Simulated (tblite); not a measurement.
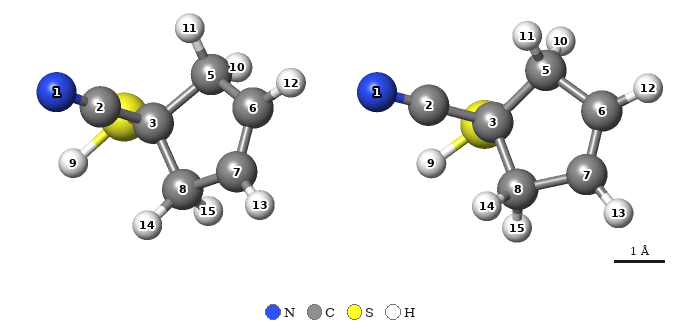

Two geometries of C6H7NS, drawn at one scale. One is the start of a relaxation, the other its converged end. A ball-and-stick model, seen at a tilt.

All numbers below come from GFN2-xTB geometry optimisation, gas phase in tblite. 

Which of the two is the end point?

The right one is the relaxed one. The atom that moves furthest after the best rigid fit is an H atom (0.82 Å). By element the largest moves are H 0.82 Å, N 0.77 Å, S 0.46 Å, C 0.43 Å. Some distances before and after: H–S 1.396 → 1.333 Å, C–S 1.797 → 1.859 Å, C–C 1.497 → 1.546 Å, C–H 1.117 → 1.092 Å. Bond angles that change, for instance: C–S–H 107.8° → 96.2°, C–C–H 105.3° → 111.7°, H–C–H 113.2° → 107.6°. Groups turn about C–C by about 40°, C–C by about 40°, C–C by about 30°. The energy falls by 8.69 kcal/mol in 95 geometry steps.
